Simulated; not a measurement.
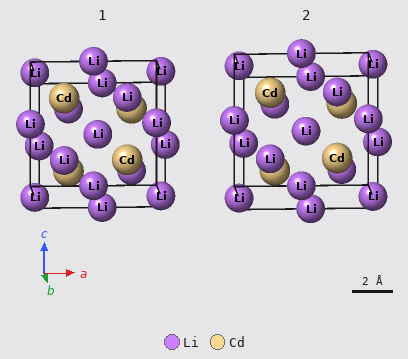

Two geometries of solid Li2Cd (a generated structure, set up in F-43m) (coarse preliminary run), drawn at one scale. One is the start of a relaxation, the other its converged end. The picture is a spheres-only view of the conventional cell (4 times the calculation's cell), seen from a free direction. Lengths and directions refer to the drawn axes.

All numbers below come from DFT PBE, scalar-relativistic, plane waves, PAW. Set-up: plane-wave cutoff 420 eV; k-point mesh 4 × 4 × 4; occupations gaussian; smearing width 0.1 eV; no spin polarisation; cell and atoms relaxed; force threshold 0.04 eV/Å; at most 70 steps.

Q: Which geometry has the lower energy?

A: Structure 1 is the relaxed one. The energy falls by 34.5 meV per atom in 3 accepted moves (4 points after the start). All forces vanish by symmetry, so only the cell relaxes. Pressure: −2.17 GPa at the start and 0.00 GPa at the end. The SCF was repeated once at an unchanged geometry on a basis and grid sized afresh for the cell, which shifted the energy by 0.5 meV per atom at most. The atoms keep their places relative to the cell (all moves are under 0.005 Å). The drawn cell changes as follows: a = b = c 6.849 → 6.451 Å (−5.8 %); the volume changes by −16.4 %. Among the contacts that change: Cd–Li 2.966 → 2.793 Å, Li–Li 2.966 → 2.793 Å. The space group stays F-43m (No. 216).

Timing: the PBE cell relaxation behind this (3 atoms in its input) took 9.2 s of wall time on one thread of Intel Xeon Platinum 8488C (Sapphire Rapids), with a peak memory of 0.38 GiB. Launch command: `dft run input.yaml --threads 1 --pin off --max-ram 2048MiB --backend cpu --events-out ev --progress --plain --runs-dir out`. The host was shared with other jobs. The program was a development build.
